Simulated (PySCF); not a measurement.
**C5H10BNSi: density, localisation and related maps**

```xyz
18

C     1.7356    0.6680    1.1641
B     1.1278    0.0488   -0.1530
C     2.0962   -0.3697   -1.3247
Si   -0.7670   -0.1994   -0.3442
C    -1.5727   -0.8545   -1.8946
N    -2.0116   -1.2588   -2.8756
C    -1.9866   -0.5867    1.0807
C    -2.1195    0.8172    0.5536
H     2.5991    0.1045    1.5171
H     2.1123    1.6702    0.9497
H     1.0381    0.7625    1.9942
H     2.1168   -1.4582   -1.4081
H     3.1261   -0.0413   -1.1991
H     1.7484   -0.0178   -2.2961
H    -1.5921   -0.6939    2.0806
H    -2.8172   -1.2508    0.8961
H    -3.0362    1.0530    0.0346
H    -1.8064    1.6131    1.2131
```

Geometry: GFN2-xTB.

The calculation used wB97X-D/def2-SVPD, SCF density, gas phase in PySCF 2.14.0.

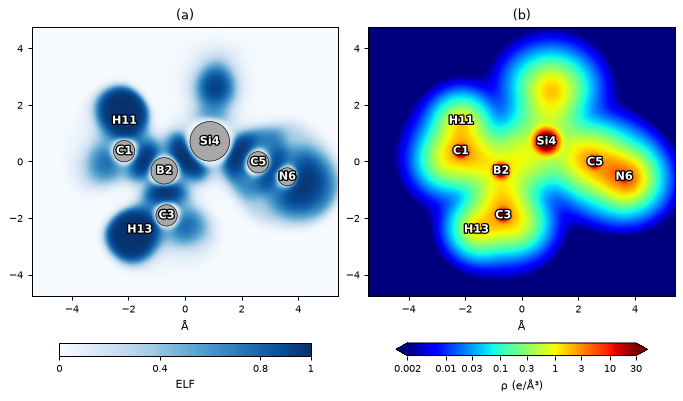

Figure 1. (a) electron localisation function; (b) electron density on the plane of atoms C3, B2 and Si4. Grey discs cover the atomic cores in the ELF map.

**Describe what can be read from this map.**

The plane passes through C, B, Si, N and H nuclei.
C–N (1.15 Å): ρ is about 3.6 e/Å³ halfway; the ELF peaks at about 0.85 between the atoms; a multiple bond.
C–B (1.58 Å): ρ is about 1.4 e/Å³ halfway; the ELF peaks at about 1 between the atoms; a covalent bond.
C–Si (1.87 Å): ρ is about 0.89 e/Å³ halfway; the ELF peaks at about 1 between the atoms: a covalent bond.
Si–B (1.92 Å): ρ is about 0.89 e/Å³ halfway; the ELF peaks at about 1 between the atoms (a shared electron pair).
C–H (1.09 Å): the density is about 1.9 e/Å³ at the midpoint; the ELF climbs to about 1 towards the hydrogen, as it does in any bond to H: an ordinary covalent bond to hydrogen.
The ELF also peaks beside N6, away from the bonds: lone-pair regions.

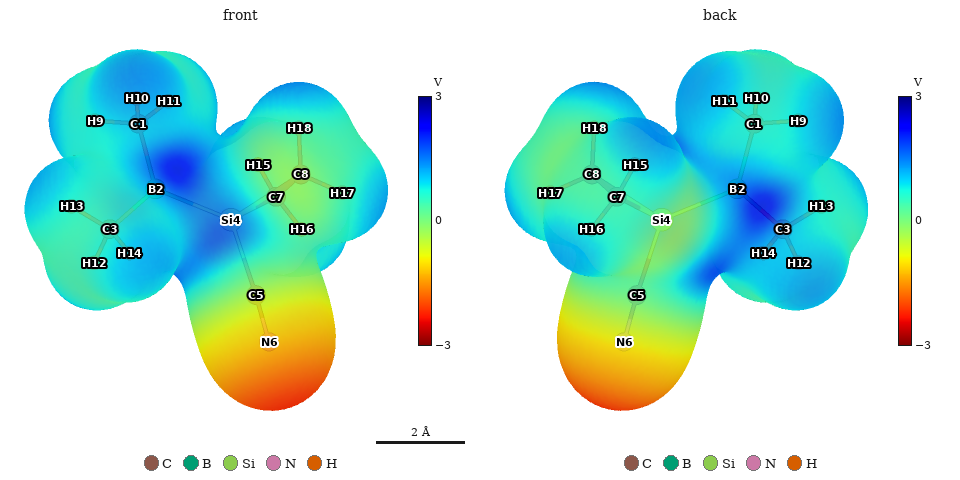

Figure 2. The molecular electrostatic potential painted on the density surface at 0.004 e/bohr³, seen from the front and from behind; the colour scale runs from red (negative) to blue (positive).

**Describe the electrostatic potential map.**

The most negative region (about −2.2 V) lies over N6, the most positive (about +2.2 V) over B2. N6 is a likely acceptor of a hydrogen bond.

**How polar is the molecule by this calculation?**

Its dipole moment is 4.74 D.

Timing: the TDDFT wB97X-D/def2-SVPD run behind this (18 atoms in its input) took 2.1 min on one thread of Arm Neoverse N1, with a peak memory of 1 GiB. The host was shared, so the time is rough.
